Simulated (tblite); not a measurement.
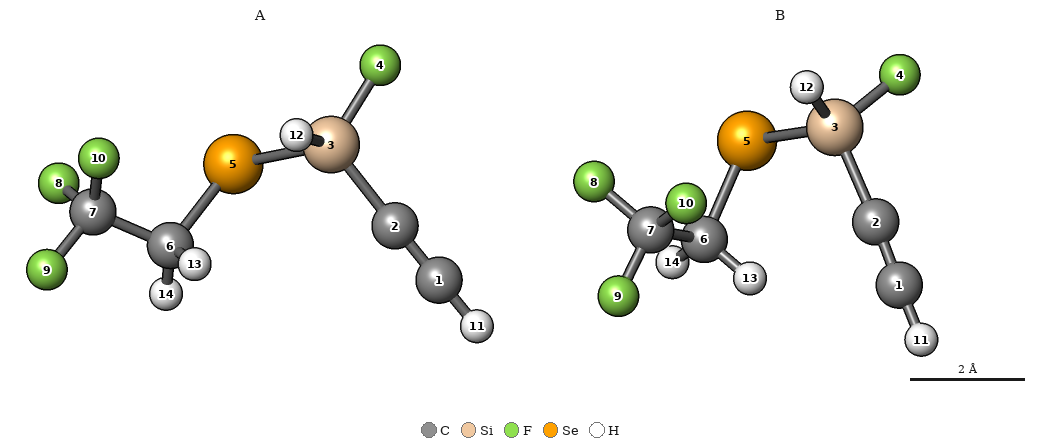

Two geometries of C₄H₄F₄SeSi, drawn at one scale. One is the start of a relaxation, the other its converged end. A ball-and-stick model, seen face on.

Level of theory: tblite, GFN2-xTB geometry optimisation, gas phase. 

Q: Which geometry has the lower energy?

A: Structure B is the relaxed one. H11 moves most after the best rigid fit: 1.54 Å. Largest moves by element: H 1.54 Å, F 1.48 Å, C 1.17 Å, Se 0.56 Å, Si 0.44 Å. Some distances before and after: Si3–F4 1.692 → 1.604 Å, C7–F8 1.384 → 1.336 Å, C7–F9 1.392 → 1.344 Å, C7–F10 1.379 → 1.346 Å. Among the angles between lasting bonds that change: Si3–Se5–C6 107.5° → 98.2°, Se5–Si3–H12 106.5° → 114.5°, F4–Si3–Se5 110.6° → 104.2°. Among other motions, groups turn about Se5–C6 by about 45°, Si3–Se5 by about 35°. After 170 geometry steps the energy has fallen by 0.573 eV. The run took 2.4 s on 1 thread of Arm Neoverse N1 (shared host).
